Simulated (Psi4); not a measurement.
# Run report: AlH$_{4}$ (charge −1), molecular dynamics (part 1 of 2)

The run: molecular dynamics of AlH$_{4}$, charge −1. Method and program: M06-2X/6-31G*, RKS (Psi4 1.11).

The geometry comes from this level: GFN2-xTB.

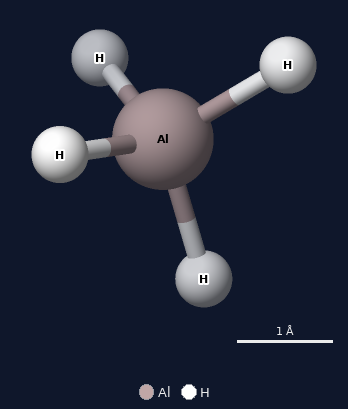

Fig. 1: The input geometry (ball-and-stick view, seen at a tilt). Sticks mark near contacts.

The input (run_ase.py)
```python
import numpy as np
from ase.calculators.psi4 import Psi4
from ase import Atoms
from ase import units
from ase.md.velocitydistribution import MaxwellBoltzmannDistribution, Stationary
from ase.md.verlet import VelocityVerlet

mol = Atoms(['Al', 'H', 'H', 'H', 'H'], positions=[
    [-0.000020, 0.000060, -0.001080],
    [1.443510, -0.504270, 0.556410],
    [-1.182970, -0.604500, 0.939130],
    [-0.203840, -0.517130, -1.530710],
    [-0.056670, 1.625850, 0.036250],
])
calc = Psi4(atoms=mol, method='m06-2x', basis='6-31G*', memory='1600MB', num_threads=1, charge=-1, multiplicity=1, label='alh4')
mol.calc = calc

MaxwellBoltzmannDistribution(mol, temperature_K=100.0, rng=np.random.default_rng(432))
Stationary(mol)
dyn = VelocityVerlet(mol, 0.5 * units.fs)
def show():
    ep, ek = mol.get_potential_energy(), mol.get_kinetic_energy()
    print(f'step {dyn.nsteps:3d}  Epot {ep:14.6f}  Ekin {ek:9.6f}  Etot {ep + ek:14.6f} eV  T {mol.get_temperature():7.1f} K')
dyn.attach(show)
dyn.run(40)
```

Launched with:
```bash
python run_ase.py
```

The program's output
```
gradient() will perform analytic gradient computation.

   => Loading Basis Set <=

    Name: 6-31G*
    Role: ORBITAL
    Keyword: BASIS

         ---------------------------------------------------------
                                   SCF
                              RKS Reference
                        1 Threads,   1525 MiB Core
         ---------------------------------------------------------

  ==> Geometry <==

    Molecular point group: c1
    Full point group: C1

    Geometry (in Angstrom), charge = -1, multiplicity = 1:

       Center              X                  Y                   Z               Mass
    ------------   -----------------  -----------------  -----------------  -----------------
         AL          -0.001503271114    -0.000327398207     0.001062693011    26.981538530000
         H            1.325641164054    -0.624854957228     0.724948048408     1.007825032230
         H           -1.355364365899    -0.450358000482     0.796893915126     1.007825032230
         H           -0.050047668390    -0.535106784934    -1.540594387762     1.007825032230
         H            0.120016514249     1.619084862627    -0.009698042370     1.007825032230

  Running in c1 symmetry.

  Rotational constants: A =      2.38417  B =      2.34548  C =      2.34079 [cm^-1]
  Rotational constants: A =  71475.72633  B =  70315.75929  C =  70175.04723 [MHz]
  Nuclear repulsion =   18.058715076357004

  Charge       = -1
  Multiplicity = 1
  Electrons    = 18
  Nalpha       = 9
  Nbeta        = 9

  ==> Algorithm <==

  SCF Algorithm Type is DF.
  DIIS enabled.
  MOM disabled.
  Fractional occupation disabled.
  Guess Type is SAD.
  Energy threshold   = 1.00e-08
  Density threshold  = 1.00e-08
  Integral threshold = 1.00e-12

  ==> Primary Basis <==

  Basis Set: 6-31G*
    Blend: 6-31G*
    Number of shells: 16
    Number of basis functions: 27
    Number of Cartesian functions: 27
    Spherical Harmonics?: false
    Max angular momentum: 2

  ==> DFT Potential <==

   => LibXC <=

    Version 7.1.2

   => Composite Functional: M06-2X <=

    Deriv               =              1
    GGA                 =           TRUE
    Meta                =           TRUE

    Exchange Hybrid     =           TRUE
    MP2 Hybrid          =          FALSE

   => Exchange Functionals <=

    1.0000   XC_HYB_MGGA_X_M06_2X

   => Exact (HF) Exchange <=

    0.5400               HF

   => Correlation Functionals <=

    1.0000   XC_MGGA_C_M06_2X

   => LibXC Density Thresholds  <==

    XC_MGGA_C_M06_2X:  1.00E-12
    XC_HYB_MGGA_X_M06_2X:  1.00E-15

   => Molecular Quadrature <=

    Radial Scheme          =       TREUTLER
    Pruning Scheme         =           NONE
    Nuclear Scheme         =       TREUTLER

    Blocking Scheme        =         OCTREE
    BS radius alpha        =              1
    Pruning alpha          =              1
    Radial Points          =             75
    Spherical Points       =            302
    Total Points           =         109828
    Total Blocks           =            866
    Max Points             =            256
    Max Functions          =             27
    Weights Tolerance      =       1.00E-15

   => Loading Basis Set <=

    Name: (6-31G* AUX)
    Role: JKFIT
    Keyword: DF_BASIS_SCF

  ==> Integral Setup <==

  DFHelper Memory: AOs need 0.002 GiB; user supplied 0.910 GiB.
  SCF_SUBTYPE=INCORE selected. In-core MEM_DF algorithm will be used.
  Using in-core AOs.

  ==> MemDFJK: Density-Fitted J/K Matrices <==

    J tasked:                   Yes
    K tasked:                   Yes
    wK tasked:                   No
    Memory [MiB]:               932
    Algorithm:                 Core
    Schwarz Cutoff:           1E-12
    Mask sparsity (%):       0.0000
    Fitting Condition:        1E-10

   => Auxiliary Basis Set <=

  Basis Set: (6-31G* AUX)
    Blend: CC-PVDZ-JKFIT
    Number of shells: 72
    Number of basis functions: 230
    Number of Cartesian functions: 230
    Spherical Harmonics?: false
    Max angular momentum: 3

  Cached 100.0% of DFT collocation blocks in 0.207 [GiB].

  Minimum eigenvalue in the overlap matrix is 1.0726859992E-02.
  Reciprocal condition number of the overlap matrix is 2.2122612202E-03.
    Using symmetric orthogonalization.

  ==> Pre-Iterations <==

  SCF Guess: Superposition of Atomic Densities via on-the-fly atomic UHF (no occupation information).

   -------------------------
    Irrep   Nso     Nmo
   -------------------------
     A         27      27
   -------------------------
    Total      27      27
   -------------------------

  ==> Iterations <==

                           Total Energy        Delta E     RMS |[F,P]|

   @DF-RKS iter SAD:  -244.16269035816268   -2.44163e+02   0.00000e+00
   @DF-RKS iter   1:  -244.73745871465337   -5.74768e-01   7.13018e-03 DIIS/ADIIS
   @DF-RKS iter   2:  -244.77715811549459   -3.96994e-02   2.30408e-03 DIIS/ADIIS
   @DF-RKS iter   3:  -244.78093071904431   -3.77260e-03   1.47417e-04 DIIS/ADIIS
   @DF-RKS iter   4:  -244.78094512363640   -1.44046e-05   1.61330e-05 DIIS
   @DF-RKS iter   5:  -244.78094535782287   -2.34186e-07   1.40308e-06 DIIS
   @DF-RKS iter   6:  -244.78094535998406   -2.16119e-09   1.85254e-07 DIIS
   @DF-RKS iter   7:  -244.78094536001396   -2.98996e-11   3.27028e-08 DIIS
   @DF-RKS iter   8:  -244.78094536001501   -1.05160e-12   3.80226e-09 DIIS
  Energy and wave function converged.

  ==> Post-Iterations <==

   Electrons on quadrature grid:
      Ntotal   =   17.9999992573 ; deviation = -7.427e-07

    Orbital Energies [Eh]
    ---------------------

    Doubly Occupied:

       1A    -56.597975     2A     -4.119521     3A     -2.620927
       4A     -2.620923     5A     -2.620841     6A     -0.259391
       7A     -0.117445     8A     -0.115415     9A     -0.114533

    Virtual:

      10A      0.269045    11A      0.269341    12A      0.271095
      13A      0.325954    14A      0.416206    15A      0.448090
      16A      0.448900    17A      0.449899    18A      0.731600
      19A      0.731656    20A      0.843154    21A      0.843334
      22A      0.844464    23A      1.220810    24A      1.301367
      25A      1.305849    26A      1.310617    27A      2.326674

    Final Occupation by Irrep:
              A
    DOCC [     9 ]
    NA   [     9 ]
    NB   [     9 ]

  @DF-RKS Final Energy:  -244.78094536001501

   => Energetics <=

    Nuclear Repulsion Energy =             18.0587150763570037
    One-Electron Energy =                -379.4762184936530502
    Two-Electron Energy =                 126.2666322077274543
    DFT Exchange-Correlation Energy =      -9.6300741504463794
    Empirical Dispersion Energy =           0.0000000000000000
    VV10 Nonlocal Energy =                  0.0000000000000000
    Total Energy =                       -244.7809453600149823

Computation Completed

Properties will be evaluated at   0.000000,   0.000000,   0.000000 [a0]

Properties computed using the SCF density matrix

 Multipole Moments:

 ------------------------------------------------------------------------------------
     Multipole            Electronic (a.u.)      Nuclear  (a.u.)        Total (a.u.)
 ------------------------------------------------------------------------------------

 L = 1.  Multiply by 2.5417464519 to convert [e a0] to [Debye]
 Dipole X            :         -0.0712030            0.0391232           -0.0320798
 Dipole Y            :         -0.0109863            0.0085207           -0.0024657
 Dipole Z            :          0.0489322           -0.0276570            0.0212751
 Magnitude           :                                                    0.0385723

 ------------------------------------------------------------------------------------

	total time  =          2 seconds =       0.03 minutes

         ------------------------------------------------------------
                                   SCF GRAD
         ------------------------------------------------------------

  ==> Geometry <==

    Molecular point group: c1
    Full point group: C1

    Geometry (in Angstrom), charge = -1, multiplicity = 1:

       Center              X                  Y                   Z               Mass
    ------------   -----------------  -----------------  -----------------  -----------------
         AL          -0.001503271114    -0.000327398207     0.001062693011    26.981538530000
         H            1.325641164054    -0.624854957228     0.724948048408     1.007825032230
         H           -1.355364365899    -0.450358000482     0.796893915126     1.007825032230
         H           -0.050047668390    -0.535106784934    -1.540594387762     1.007825032230
         H            0.120016514249     1.619084862627    -0.009698042370     1.007825032230

  Nuclear repulsion =   18.058715076357004

  ==> Basis Set <==

  Basis Set: 6-31G*
    Blend: 6-31G*
    Number of shells: 16
    Number of basis functions: 27
    Number of Cartesian functions: 27
    Spherical Harmonics?: false
    Max angular momentum: 2

  ==> DFJKGrad: Density-Fitted SCF Gradients <==

    Gradient:                    1
    J tasked:                  Yes
    K tasked:                  Yes
    wK tasked:                  No
    Integrals threads:           1
    Memory [MiB]:             1144
    Schwarz Cutoff:          1E-12
    Fitting Condition:       1E-10

   => Auxiliary Basis Set <=

  Basis Set: (6-31G* AUX)
    Blend: CC-PVDZ-JKFIT
    Number of shells: 72
    Number of basis functions: 230
    Number of Cartesian functions: 230
    Spherical Harmonics?: false
    Max angular momentum: 3

  ==> DFT Potential <==

   => LibXC <=

    Version 7.1.2

   => Composite Functional: M06-2X <=

    Deriv               =              1
    GGA                 =           TRUE
    Meta                =           TRUE

    Exchange Hybrid     =           TRUE
    MP2 Hybrid          =          FALSE

   => Exchange Functionals <=

    1.0000   XC_HYB_MGGA_X_M06_2X

   => Exact (HF) Exchange <=

    0.5400               HF

   => Correlation Functionals <=

    1.0000   XC_MGGA_C_M06_2X

   => LibXC Density Thresholds  <==

    XC_MGGA_C_M06_2X:  1.00E-12
    XC_HYB_MGGA_X_M06_2X:  1.00E-15

   => Molecular Quadrature <=

    Radial Scheme          =       TREUTLER
    Pruning Scheme         =           NONE
    Nuclear Scheme         =       TREUTLER

    Blocking Scheme        =         OCTREE
    BS radius alpha        =              1
    Pruning alpha          =              1
    Radial Points          =             75
    Spherical Points       =            302
    Total Points           =         109828
    Total Blocks           =            866
    Max Points             =            256
    Max Functions          =             27
    Weights Tolerance      =       1.00E-15

  -Total Gradient:
     Atom            X                  Y                   Z
    ------   -----------------  -----------------  -----------------
       1       -0.001662488383     0.001252365729     0.000736267999
       2       -0.000478258908     0.000896053358    -0.001409578975
       3        0.000988338691     0.000637963716    -0.000809348252
       4        0.000901922275     0.001010008545     0.001803596198
       5        0.000275051934    -0.003875763655    -0.000377839377

	total time  =          0 seconds =       0.00 minutes
```

Standard output
```
step   0  Epot   -6660.828732  Ekin  0.083970  Etot   -6660.744762 eV  T   129.9 K
step   1  Epot   -6660.828846  Ekin  0.084134  Etot   -6660.744713 eV  T   130.2 K
step   2  Epot   -6660.827754  Ekin  0.082907  Etot   -6660.744847 eV  T   128.3 K
step   3  Epot   -6660.825290  Ekin  0.080383  Etot   -6660.744907 eV  T   124.4 K
step   4  Epot   -6660.821681  Ekin  0.076782  Etot   -6660.744899 eV  T   118.8 K
step   5  Epot   -6660.817239  Ekin  0.072380  Etot   -6660.744859 eV  T   112.0 K
step   6  Epot   -6660.812289  Ekin  0.067488  Etot   -6660.744801 eV  T   104.4 K
step   7  Epot   -6660.807167  Ekin  0.062428  Etot   -6660.744740 eV  T    96.6 K
step   8  Epot   -6660.802192  Ekin  0.057500  Etot   -6660.744692 eV  T    89.0 K
step   9  Epot   -6660.797639  Ekin  0.052968  Etot   -6660.744671 eV  T    82.0 K
step  10  Epot   -6660.793716  Ekin  0.049037  Etot   -6660.744680 eV  T    75.9 K
step  11  Epot   -6660.790549  Ekin  0.045855  Etot   -6660.744694 eV  T    70.9 K
step  12  Epot   -6660.788183  Ekin  0.043506  Etot   -6660.744677 eV  T    67.3 K
step  13  Epot   -6660.786631  Ekin  0.042015  Etot   -6660.744616 eV  T    65.0 K
step  14  Epot   -6660.785905  Ekin  0.041350  Etot   -6660.744554 eV  T    64.0 K
step  15  Epot   -6660.785984  Ekin  0.041430  Etot   -6660.744553 eV  T    64.1 K
step  16  Epot   -6660.786740  Ekin  0.042131  Etot   -6660.744608 eV  T    65.2 K
step  17  Epot   -6660.787923  Ekin  0.043289  Etot   -6660.744634 eV  T    67.0 K
step  18  Epot   -6660.789315  Ekin  0.044711  Etot   -6660.744604 eV  T    69.2 K
step  19  Epot   -6660.790833  Ekin  0.046193  Etot   -6660.744640 eV  T    71.5 K
step  20  Epot   -6660.792256  Ekin  0.047522  Etot   -6660.744734 eV  T    73.5 K
step  21  Epot   -6660.793173  Ekin  0.048485  Etot   -6660.744689 eV  T    75.0 K
step  22  Epot   -6660.793659  Ekin  0.048931  Etot   -6660.744728 eV  T    75.7 K
step  23  Epot   -6660.793366  Ekin  0.048769  Etot   -6660.744597 eV  T    75.5 K
step  24  Epot   -6660.792682  Ekin  0.047984  Etot   -6660.744698 eV  T    74.2 K
step  25  Epot   -6660.791453  Ekin  0.046685  Etot   -6660.744769 eV  T    72.2 K
step  26  Epot   -6660.789840  Ekin  0.045072  Etot   -6660.744768 eV  T    69.7 K
step  27  Epot   -6660.788001  Ekin  0.043414  Etot   -6660.744587 eV  T    67.2 K
step  28  Epot   -6660.786673  Ekin  0.042043  Etot   -6660.744630 eV  T    65.1 K
step  29  Epot   -6660.786059  Ekin  0.041326  Etot   -6660.744734 eV  T    63.9 K
step  30  Epot   -6660.786368  Ekin  0.041600  Etot   -6660.744767 eV  T    64.4 K
step  31  Epot   -6660.787862  Ekin  0.043111  Etot   -6660.744751 eV  T    66.7 K
step  32  Epot   -6660.790673  Ekin  0.045962  Etot   -6660.744711 eV  T    71.1 K
step  33  Epot   -6660.794748  Ekin  0.050089  Etot   -6660.744660 eV  T    77.5 K
step  34  Epot   -6660.799883  Ekin  0.055259  Etot   -6660.744624 eV  T    85.5 K
step  35  Epot   -6660.805774  Ekin  0.061097  Etot   -6660.744677 eV  T    94.5 K
step  36  Epot   -6660.812031  Ekin  0.067137  Etot   -6660.744895 eV  T   103.9 K
step  37  Epot   -6660.818104  Ekin  0.072877  Etot   -6660.745227 eV  T   112.8 K
step  38  Epot   -6660.823135  Ekin  0.077849  Etot   -6660.745286 eV  T   120.5 K
step  39  Epot   -6660.826302  Ekin  0.081656  Etot   -6660.744646 eV  T   126.3 K
step  40  Epot   -6660.828796  Ekin  0.084027  Etot   -6660.744769 eV  T   130.0 K
```

Trajectory as extended XYZ (Å, eV, eV/Å), 41 frames, from step=0 to step=40
```
5
Properties=species:S:1:pos:R:3:forces:R:3 step=0 energy=-6660.82879
Al    0.0000    0.0001   -0.0011    0.0004  -0.0027   0.0095
H     1.4435   -0.5043    0.5564    0.1412  -0.0489   0.0511
H    -1.1830   -0.6045    0.9391   -0.1178  -0.0596   0.0896
H    -0.2038   -0.5171   -1.5307   -0.0189  -0.0490  -0.1474
H    -0.0567    1.6259    0.0362   -0.0065   0.1612  -0.0016
5
Properties=species:S:1:pos:R:3:forces:R:3 step=1 energy=-6660.82890
Al   -0.0004    0.0001   -0.0006   -0.0233  -0.0695  -0.0750
H     1.4421   -0.5024    0.5552    0.1545  -0.0699   0.0700
H    -1.1907   -0.6017    0.9385   -0.0848  -0.0444   0.0590
H    -0.1947   -0.5188   -1.5402   -0.0221  -0.0235  -0.0554
H    -0.0457    1.6221    0.0336   -0.0229   0.2055   0.0016
5
Properties=species:S:1:pos:R:3:forces:R:3 step=2 energy=-6660.82781
Al   -0.0008    0.0001    0.0000   -0.0447  -0.1323  -0.1546
H     1.4411   -0.5006    0.5541    0.1619  -0.0869   0.0857
H    -1.1986   -0.5991    0.9380   -0.0477  -0.0293   0.0290
H    -0.1857   -0.5205   -1.5499   -0.0278   0.0022   0.0364
H    -0.0348    1.6188    0.0310   -0.0399   0.2445   0.0049
5
Properties=species:S:1:pos:R:3:forces:R:3 step=3 energy=-6660.82534
Al   -0.0013    0.0001    0.0005   -0.0626  -0.1887  -0.2287
H     1.4405   -0.4991    0.5532    0.1636  -0.1023   0.1005
H    -1.2066   -0.5965    0.9375   -0.0107  -0.0132  -0.0030
H    -0.1767   -0.5222   -1.5595   -0.0328   0.0268   0.1243
H    -0.0240    1.6161    0.0284   -0.0558   0.2769   0.0074
5
Properties=species:S:1:pos:R:3:forces:R:3 step=4 energy=-6660.82174
Al   -0.0017    0.0001    0.0010   -0.0755  -0.2372  -0.2958
H     1.4402   -0.4978    0.5526    0.1602  -0.1158   0.1135
H    -1.2147   -0.5940    0.9371    0.0264   0.0032  -0.0345
H    -0.1678   -0.5238   -1.5687   -0.0392   0.0497   0.2070
H    -0.0133    1.6140    0.0258   -0.0707   0.3009   0.0097
5
Properties=species:S:1:pos:R:3:forces:R:3 step=5 energy=-6660.81729
Al   -0.0021    0.0001    0.0014   -0.0824  -0.2761  -0.3549
H     1.4404   -0.4969    0.5522    0.1518  -0.1272   0.1243
H    -1.2226   -0.5914    0.9365    0.0628   0.0195  -0.0646
H    -0.1589   -0.5253   -1.5775   -0.0468   0.0703   0.2828
H    -0.0028    1.6127    0.0232   -0.0847   0.3156   0.0117
```

The Psi4 run behind this (5 atoms in its input) took 78 s of wall time on one thread of AMD EPYC 9R45 (Zen 5). The host was shared with other jobs, which can slow a run.
